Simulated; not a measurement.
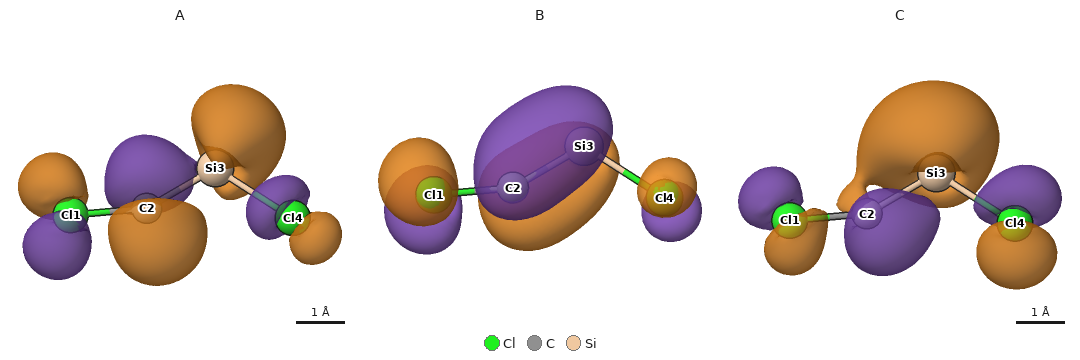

CCl₂Si. Three frontier orbitals at ±0.1 Å⁻³ᐟ² (orange and purple are the two phases), in no order.

Geometry: PBE0-D4/def2-TZVP.

Theory: RKS PBE0-D4/def2-TZVPP.

```
atom    x (Å)    y (Å)    z (Å)
  Cl   1.4941  -0.7434   1.6731
   C   0.4559  -0.2761   0.5188
  Si  -0.2859   0.9146  -0.4459
  Cl  -1.6641   0.1049  -1.7460
```

**Order the three orbitals by energy and name them.**

C is the HOMO−1 (−7.44 eV). It lies mainly on Si3 (about 55 %), C2 (about 20 %), Cl4 (about 15 %) and Cl1 (about 10 %); it is symmetric in the molecular plane (an in-plane orbital: σ, lone-pair or in-plane π type). B is the HOMO (−6.52 eV). By Hirshfeld shares it lies mainly on C2 (about 40 %), Si3 (about 30 %), Cl1 (about 20 %) and Cl4 (about 5 %); it changes sign across the molecular plane (π type); π-bonding across C2–Si3; π-antibonding (a node) across Cl1–C2. A is the LUMO (−3.80 eV). Its weight (Hirshfeld) is mainly on C2 (about 40 %), Si3 (about 30 %), Cl1 (about 20 %) and Cl4 (about 10 %); it is symmetric in the molecular plane (an in-plane orbital: σ, lone-pair or in-plane π type).

**What is the HOMO–LUMO gap?**

2.72 eV between the orbital energies.

The PBE0-D4/def2-TZVPP run behind this (4 atoms in its input) needed 2.2 s of wall time on 2 threads of Arm Neoverse V2. Launch command: `dft run in.yaml --threads 2 --pin off --events-out ev --progress --plain --max-ram 4352MiB`. The host was shared, so the time is rough. The program was a development build.
